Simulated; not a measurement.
# The crystal structure of MoS₃

MoS₃ in the cubic space group Pm3̄m, a = 4.680 Å. The picture shows the structure after relaxing cell and atoms with PBE.

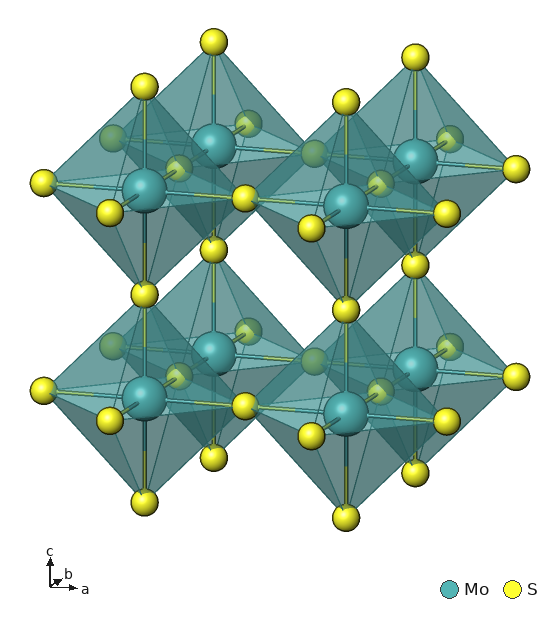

The Mo atoms sit inside the shaded polyhedra. The frame is the conventional cell. Atoms beyond the cell are drawn where they complete the neighbours of those inside.

Around each Mo lie six S, at the corners of a regular octahedron, 2.34 Å away. The MoS₆ octahedra share corners with one another. Each S is bound to two Mo. Taken together, the bonds run through the whole crystal in three dimensions.

The conventional cell holds 1 formula unit in 102.5 Å³, which makes a density of 3.11 g/cm³. This arrangement was built for the calculation; it isn't taken from a measured crystal.

Measured cost: 7.9 s on 8 threads of Arm Neoverse N1, shared host (cell relaxation, PBE, MoS3, 4 atoms, k-mesh 10×10×10, cutoff 420 eV).
